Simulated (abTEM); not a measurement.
# TiPd along [001]: contrast against defocus

TiPd in the cubic space group Pm3̄m, a = 3.175 Å. Simulated picture (abTEM, multislice) for a parallel beam of 200 keV electrons through 13 Å of crystal, with a spherical aberration of 2.0 µm and a 35 mrad aperture. Underfocus counts as positive. On the right, the intensity at the marked columns in five pictures at separate settings of the focus.

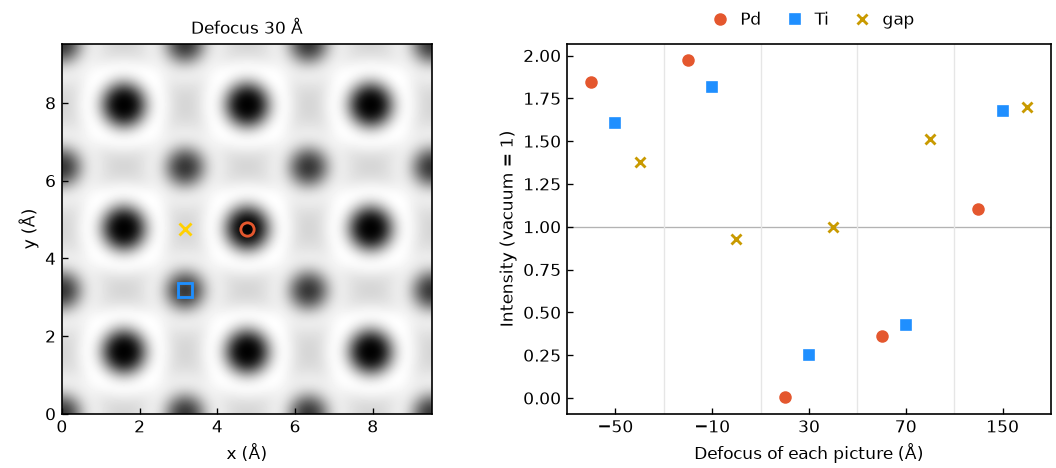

The Pd column is dark at a defocus of 30 Å (0.01 of the vacuum level) and bright at −10 Å (1.97). So a spot's brightness alone doesn't tell whether an atom sits there. In the picture shown, the darkest of these places is the Pd column (0.01) and the brightest the gap (1.00). The run says nothing on whether this crystal structure is the stable one.

The run (abTEM, HRTEM image, TiPd) took 3.7 s on 1 thread of Arm Neoverse V2, shared host.
